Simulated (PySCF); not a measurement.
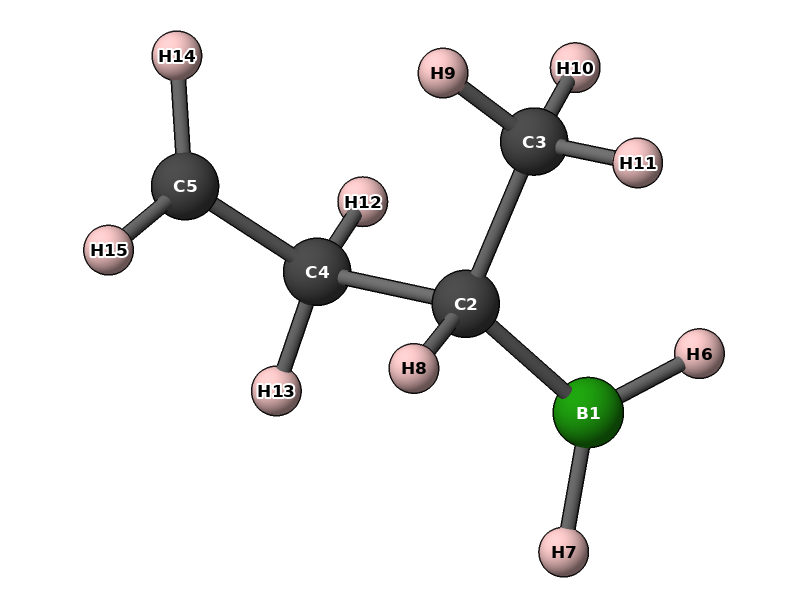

The questions are on Mulliken spin populations. The species is neutral and a spin doublet. The computed structure is the end point of a GFN2-xTB optimisation. No frequency run is at hand to confirm it as a minimum. Level of theory: UKS B3LYP, pcH-1 on B C H, non-relativistic (PySCF 2.14.0).

List the Mulliken spin populations.

```csv
atom,value (e)
B1,0.02
C2,0.07
C3,0.00
C4,−0.09
C5,1.06
H6,0.00
H7,0.00
H8,0.00
H9,0.00
H10,0.00
H11,0.00
H12,0.01
H13,0.02
H14,−0.04
H15,−0.04
```

Mulliken values depend strongly on the basis set. The geometry is semi-empirical. Around B such bond lengths and angles can be off by a tenth of an ångström or more and by several degrees, and values that hang on the shape move with them.

The PySCF run behind this (15 atoms in its input) took 27 s of wall time on one thread of Arm Neoverse V2, with a peak memory of 0.82 GiB. The host was shared, so the time is rough.
